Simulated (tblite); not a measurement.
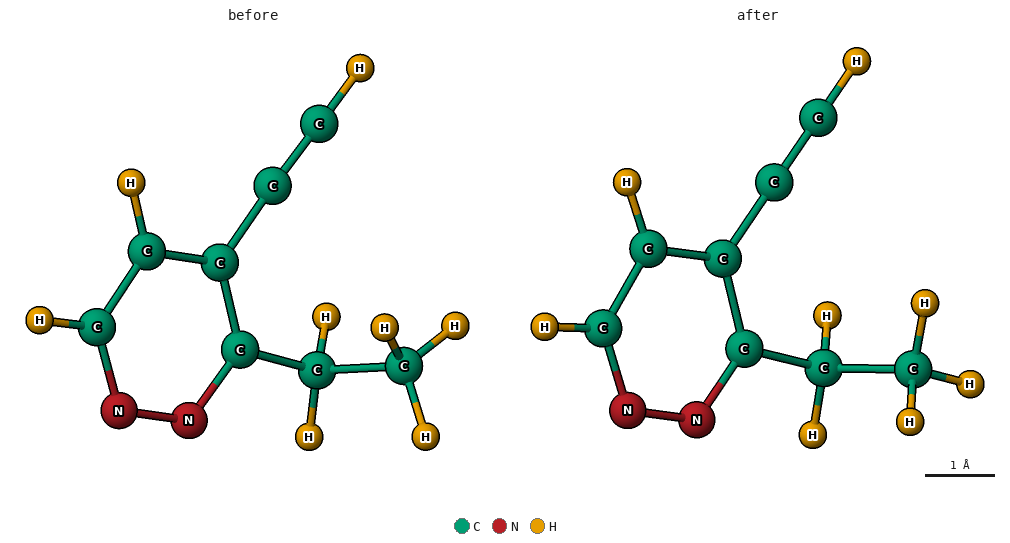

The structure of C8H8N2 before (left) and after (right) a relaxation, at one scale.

A ball-and-stick model, seen at a tilt.

Method: GFN2-xTB geometry optimisation, gas phase in tblite 0.8.0. 

Question: What changed between the two?

Answer: Over 65 geometry steps the energy falls by 41.9 kJ/mol. An H atom moves most after the best rigid fit: 0.88 Å. By element the largest moves are H 0.88 Å, C 0.16 Å, N 0.06 Å. Near-neighbour distances that change, for instance: C–C 1.370 → 1.414 Å, C–C 1.449 → 1.413 Å, C–H 1.120 → 1.087 Å, C–H 1.081 → 1.049 Å. Among the angles between lasting bonds that change: H–C–H 115.5° → 108.7°, C–C–H 105.8° → 110.6°, C–C–C 105.7° → 110.3°. Among other motions, torsion angles change about C–C by about 40°.

The GFN2-xTB geometry optimisation behind this (18 atoms in its input) took 0.48 s of wall time on one thread of Arm Neoverse V1, with a peak memory of 0.18 GiB. The host was shared, so the time is rough.
